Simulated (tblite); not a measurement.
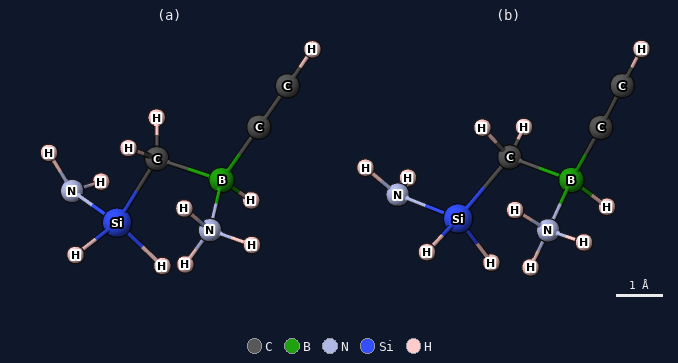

The structure of C₃H₁₁BN₂Si before (left) and after (right) a relaxation, at one scale.

A ball-and-stick model, seen from a free direction.

Theory: GFN2-xTB geometry optimisation, gas phase in tblite. 

### What changed between the two?

The energy falls by 55.5 kJ/mol in 154 geometry steps. The largest move after the best rigid fit is that of an H atom, 0.81 Å. Largest moves by element: H 0.81 Å, C 0.43 Å, N 0.36 Å, B 0.23 Å, Si 0.18 Å. Near-neighbour distances that change, for instance: B–N 1.546 → 1.662 Å, B–C 1.566 → 1.633 Å, N–Si 1.796 → 1.732 Å, C–H 1.137 → 1.096 Å. Bond angles that change, for instance: Si–N–H 108.4° → 117.6°, Si–N–H 108.3° → 117.3°, C–Si–N 108.4° → 117.2°. Among other motions, groups turn about C–Si by about 30°.

Timing: the GFN2-xTB geometry optimisation behind this (18 atoms in its input) needed 1.9 s on one thread of Arm Neoverse N1, with a peak memory of 0.18 GiB. The host was shared with other jobs, which can slow a run.
